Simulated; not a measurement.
# BBrClF: vertical energies of changing the electron count, by script

The task is vertical energies of changing the electron count, for BBrClF. SMILES: FB(Cl)Br.

All numbers are computed with the Python package of the program. Level of theory: r2SCAN/cc-pVDZ.

## (1) The system

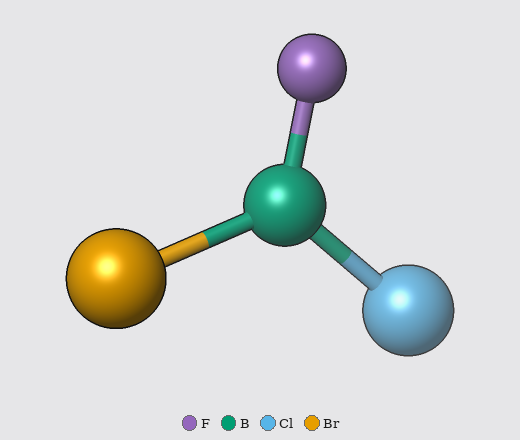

The structure that the script starts from, seen from a chosen angle (fluorine purple, boron teal, chlorine blue, bromine amber).

No structure file is read: the coordinates are typed or built in the script.

## (2) Script

The input, bbrclf_ip.py:

```python
'''Vertical ionisation energy of BBrClF.'''

import dft as az

BASIS = 'cc-pVDZ'
FUNCTIONAL = 'r2scan'


def energy(molecule, charge=0, unpaired=0):
    calc = (
        molecule.calculation()
        .basis(gaussian=BASIS)
        .functional(FUNCTIONAL)
    )
    if charge:
        calc = calc.charge(charge)
    if unpaired:
        calc = calc.spin('collinear', total=unpaired)
    return calc.run(threads=1, pin='off').report['free_energy_ev']

geometry_ang = [
    ('F', (-0.0422, -1.4928, -0.5919)),
    ('B', (-0.0223, -0.1313, -0.0216)),
    ('Cl', (-0.3836, 0.1055, 1.7632)),
    ('Br', (0.5036, 1.4584, -1.1701)),
]
bbrclf = az.Crystal.molecule()
for symbol, xyz in geometry_ang:
    bbrclf = bbrclf.atom(symbol, xyz)

# delta-SCF style differences, no relaxation
parent = energy(bbrclf, 0, 0)
cation = energy(bbrclf, 1, 1)
print(f'E(N)   = {parent:.5f} eV')
print(f'E(N-1) = {cation:.5f} eV  (1 unpaired)')
print(f'vertical ionisation energy {cation - parent:.3f} eV')
```

## (3) The input behind the calls

The package turns the script's settings into the engine's input (first run):

```yaml
crystal:
  periodic: [false, false, false]
  atoms:
    - { symbol: F, position_ang: [-0.0422, -1.4928, -0.5919] }
    - { symbol: B, position_ang: [-0.0223, -0.1313, -0.0216] }
    - { symbol: Cl, position_ang: [-0.3836, 0.1055, 1.7632] }
    - { symbol: Br, position_ang: [0.5036, 1.4584, -1.1701] }
basis:
  gaussian:
    orbitals: cc-pVDZ
hamiltonian:
  xc: r2scan
```

## (4) Running it

Command:

```sh
$ python bbrclf_ip.py
```

The log of the run:

```text
E(N)   = -85961.90680 eV
E(N-1) = -85950.63142 eV  (1 unpaired)
vertical ionisation energy 11.275 eV
```

It took 22 s on 1 thread of Arm Neoverse V1, shared host; peak memory 0.26 GiB.

## (5) What changed from run to run

The engine's inputs for the other runs:

Run 2, against run 1:

```diff
@@ -12,0 +13,4 @@
+magnetization:
+  spin_polarized: true
+  initial_magnetization: 1.0
+total_charge: 1.0
```

## (6) The engine's runs

The 2 runs, in the order started:

| run | system | unpaired or total moment | energy (eV) | <S²> | SCF cycles | CPU time (s) |
| --- | --- | --- | --- | --- | --- | --- |
| 1 | BBrClF | not set | -85961.9068 | 0.00 | 16 | 3.9 |
| 2 | BBrClF, charge +1 | 1 | -85950.6314 | 0.75 | 54 | 18 |

Totals carry meaning only in balanced differences at one level of theory.

## (7) Summary of results

| quantity | value |
| --- | --- |
| vertical ionisation energy | 11.275 eV |
| runs compared | 2 |

In words: The ionisation energy is a difference of two total energies at the neutral geometry. At this unrelaxed geometry removing an electron costs 11.28 eV. The geometry is a force-field or estimated start, not a minimum of this method, and the basis set is short of its limit. All parts are taken at fixed geometry, without zero-point energy. At an unrelaxed start these energies can be a whole eV from those at the minimum, and a small affinity can change sign.
